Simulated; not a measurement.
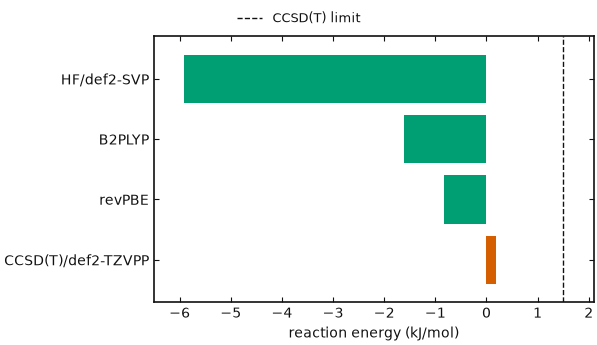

Electronic reaction energy of AlBr₂Cl ([Cl][Al]([Br])[Br]) + HCl (Cl) → AlBrCl₂ ([Cl][Al]([Cl])[Br]) + HBr (Br) (SMILES in brackets) at several levels (functionals in def2-TZVPP unless a basis is named), isolated molecules at PBE0-D4 triple-zeta geometries, minima by their frequencies, no zero-point or thermal terms. The line is frozen-core CCSD(T) at the basis limit (MP2 extrapolated from triple and quadruple zeta, plus CCSD(T) less MP2 in a smaller set). B2PLYP holds a correlation term that converges slowly with the basis, so part of the distance to the limit is basis error. No dispersion term is added to B2PLYP. The distance of HF/def2-SVP and CCSD(T)/def2-TZVPP to the limit includes basis error.

What range do the values span, the line included?

From −5.9 kJ/mol (HF/def2-SVP) to 1.5 kJ/mol (CCSD(T) limit).

What do zero-point energy and temperature add?

Zero-point change −0.9 kJ/mol; at 298.15 K and 1 bar the CCSD(T) limit plus thermal terms gives an enthalpy of reaction of 0.1 and a free energy of 0.0 kJ/mol (harmonic PBE0-D4 modes, ideal gas).

Caveats: no scalar relativity up to krypton; outer-core shells are correlated without core-valence functions, which makes the correlated values less sure.
